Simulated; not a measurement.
# Electron bands of 1T-PtS₂ bilayer in an electric field

1T-PtS₂ bilayer, with a = 3.560 Å in the plane. A PBE calculation by the program (a plane-wave cutoff of 420 eV and 18 × 18 × 1 k-points). The field stands at right angles to the layer. Each panel has its zero at its own valence-band top.

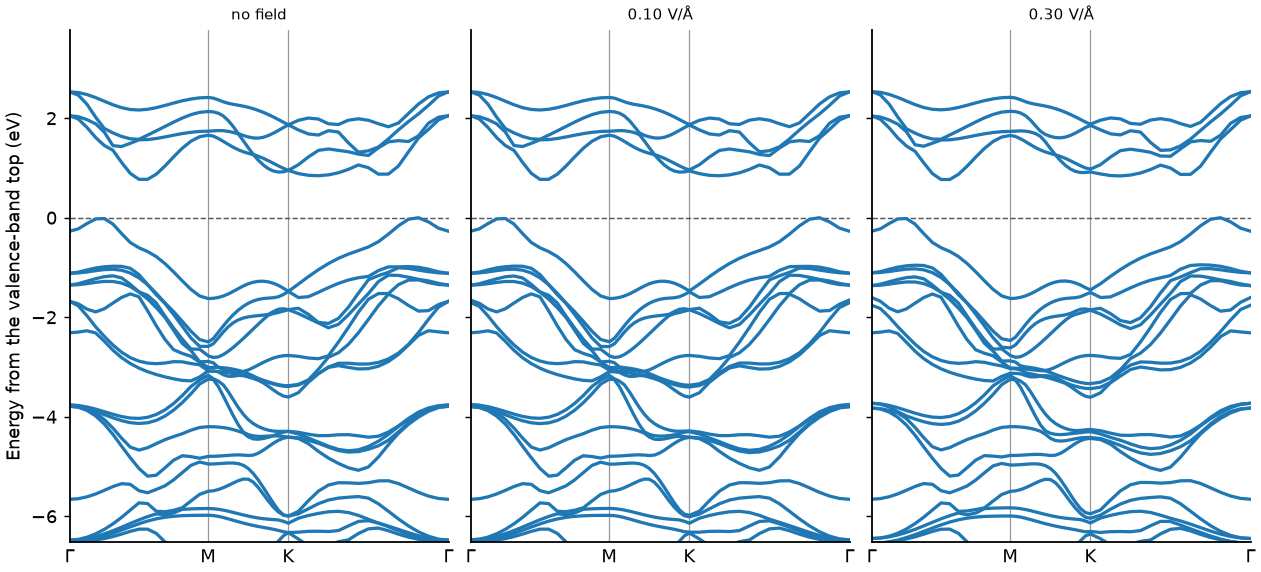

```
   field  gap on the path (eV)  smallest vertical gap (eV)                                     valence top                               conduction bottom
no field                  0.77                        1.20  between Γ and K (about 19 % of the way from Γ)  between M and Γ (about 50 % of the way from M)
0.10 V/Å                  0.77                        1.20  between Γ and K (about 19 % of the way from Γ)  between M and Γ (about 50 % of the way from M)
0.30 V/Å                  0.77                        1.20  between Γ and K (about 19 % of the way from Γ)  between M and Γ (about 50 % of the way from M)
```

The gap on this path changes by less than 0.01 eV. Spin–orbit coupling is left out.

Wall times of the underlying runs (PBE-D3(BJ), PtS2, 6 atoms, k-mesh 18×18×1, cutoff 420 eV), all on 2 threads of Arm Neoverse N1, shared host:

| run | runs | wall time |
| --- | --- | --- |
| SCF, bands and DOS | 1 | 59 s |
| SCF and bands | 2 | 65 to 68 s each |
